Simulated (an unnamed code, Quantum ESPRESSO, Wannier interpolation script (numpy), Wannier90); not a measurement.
# 1T TaS2 monolayer: intrinsic spin Hall effect, part 3 of 3

Aim: the intrinsic spin Hall conductivity of 1T TaS2 monolayer and its change with filling.

Quantum ESPRESSO and Wannier90; PBE, plane waves, spinors with spin–orbit coupling; Wannier interpolation.

So far. Step 10 (Interpolation on dense meshes): The model follows the run's bands within 1.5 eV of the Fermi energy to 31 meV r.m.s. and 109 meV at worst, inside the 50 and 400 meV that were set as limits. Step 10 (Interpolation on dense meshes): On the meshes from coarse to fine the spin Hall component z:xy at 100 K reads -0.089, -0.089 and -0.089 (hbar/e) e²/h. The value is small.

## 11. Spin Hall conductivity by postw90

Level of this step: PBE plane-wave DFT on spinors with spin-orbit coupling, PseudoDojo norm-conserving fully relativistic potentials; Wannier interpolation, rigid bands, intrinsic parts (Wannier90).

postw90 gives one component by its own formula, as a check of size and sign.

Input file w.win:

```
(the same file with)
berry = true
berry_task = shc
shc_method = qiao
berry_kmesh = 55 55 1
shc_alpha = 1
shc_beta = 2
shc_gamma = 3
kubo_adpt_smr = false
kubo_smr_fixed_en_width = 0.1
fermi_energy_min = -0.4586
fermi_energy_max = 1.5414
fermi_energy_step = 0.1
```

Run with:

```console
$ OMP_NUM_THREADS=1 mpirun -n 4 postw90.x w > shc.out
```

The program printed:

```text
[excerpt: banners, tables of k-points and intermediate centres left out]
                                    SYSTEM
                                    ------
                              Lattice Vectors (Ang)
                    a_1     3.382529   0.000000   0.000000
                    a_2    -1.691265   2.929356  -0.000000
                    a_3     0.000000  -0.000000  16.170000
                   Unit Cell Volume:     160.22260  (Ang^3)
                        Reciprocal-Space Vectors (Ang^-1)
                    b_1     1.857541   1.072452   0.000000
                    b_2    -0.000000   2.144903   0.000000
                    b_3    -0.000000   0.000000   0.388571
 *----------------------------------------------------------------------------*
 |   Site       Fractional Coordinate          Cartesian Coordinate (Ang)     |
 +----------------------------------------------------------------------------+
 | ta   1   0.00000   0.00000   0.50000   |    0.00000  -0.00000   8.08500    |
 | s    1   0.33333   0.66667   0.59473   |   -0.00000   1.95290   9.61682    |
 | s    2   0.66667   0.33333   0.40527   |    1.69126   0.97645   6.55318    |
 *----------------------------------------------------------------------------*
 *-------------------------------- POSTW90 -----------------------------------*
 |  Number of Wannier Functions               :                28             |
 |  Number of electrons per state             :                 1             |
 |  Scissor shift applied to conduction bands :             0.000             |
 |  Number of valence bands                   :       not defined             |
 |  Fermi energy     :      21 steps from   -0.459 to    1.541 eV             |
 |  Output verbosity (1=low, 5=high)          :                 1             |
[... cut ...]
 | Completeness relation is fully satisfied [Eq. (B1), PRB 56, 12847 (1997)]  |
 +----------------------------------------------------------------------------+
 |                  b_k Vectors (Ang^-1) and Weights (Ang^2)                  |
 |                  ----------------------------------------                  |
 |            No.         b_k(x)      b_k(y)      b_k(z)        w_b           |
 |            ---        --------------------------------     --------        |
 +----------------------------------------------------------------------------+
 |                           b_k Directions (Ang^-1)                          |
 |                           -----------------------                          |
 |            No.           x           y           z                         |
 |            ---        --------------------------------                     |
 +----------------------------------------------------------------------------+
 Reading restart information from file w.chk :
 written on   at 23:01:50 ... done
 Reading overlaps from w.mmn in get_AA_R
 Computed and read Wannier centres different. This can happen for guiding_centres=T
 Reading spin matrices from w.spn in get_SS_R : Created
 Reading spin matrices from w.spn in get_SHC_R : Created
 Reading overlaps from w.mmn in get_SHC_R
 Properties calculated in module  b e r r y
   * Spin Hall Conductivity
     Qiao's SHC (Phys.Rev.B 98.214402)
     Fermi energy scan
 Calculation started
   k-points       wall      diff
 Interpolation grid: 55 55 1
 Using fixed smearing
       fixed smearing width    0.100 eV
 Output data files related to Spin Hall conductivity:
   * w-shc-fermiscan.dat
 All done: postw90 exiting
```

T = 0 K, mesh [55, 55, 1]. Spin Hall conductivity, z:xy against shift of the Fermi energy, zero at the Fermi energy typed for the model:

```tsv
shift of the Fermi energy (eV)	spin Hall conductivity, z:xy ((hbar/e) e²/h)
-1.000	0.195
-0.900	0.093
-0.800	-0.049
-0.700	-0.053
-0.600	-0.057
-0.500	-0.06
-0.400	-0.062
-0.300	-0.065
-0.200	-0.068
-0.100	-0.072
0.000	-0.081
0.100	-0.204
0.200	-0.13
0.300	-0.144
0.400	-0.154
0.500	-0.159
0.600	-0.188
0.700	-0.253
0.800	-0.248
0.900	-0.236
1.000	-0.227
```

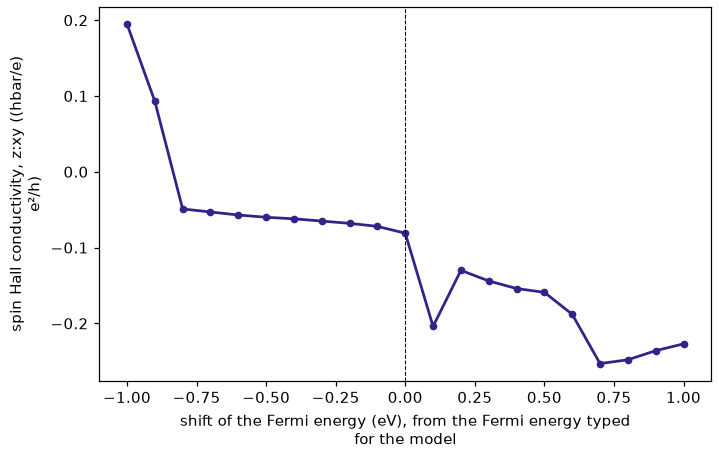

Spin Hall conductivity, z:xy against shift of the Fermi energy.

The scan is centred on the Fermi energy typed for the model. At zero temperature and on this coarse mesh it is a rough check: at zero shift it gives -0.081 against -0.089 from the script's dense sum.

## 12. Outcome

```
spin Hall conductivity z:xy (spin:current,field) at 100 K                       : -0.089 (hbar/e) e²/h
orbital Hall conductivity z:xy at 100 K, atom-centred L of all projected shells : 0.103 (hbar/e) e²/h
Wannier functions                                                               : 28, miss along the path 31 meV r.m.s. near the Fermi energy
```

The spin Hall conductivity z:xy is -0.089 (hbar/e) e²/h. Only the intrinsic part is computed; wherever there are carriers, scattering adds side-jump and skew parts of either sign.

[Logs and program files are shortened in this print: banners, set-up blocks, solver, clock and traceback lines can be left out without a mark of their own.]

[Logs are printed without paths, hosts, clocks, repeated set-up lines and the standing remarks that a program may print on its own settings, such as how far it seeks lower states.]

[Hosts, paths, dates, database ids (printed as entryN), source tags and the programs' standing remarks are cut or masked in the printed files.]

[Where a cell is said to come from a database of computed structures, the database is the Materials Project.]

[Lattice constants of own cells that a recipe calls measured were typed without a cited source.]

[This study's Quantum ESPRESSO runs used version 7.5.]
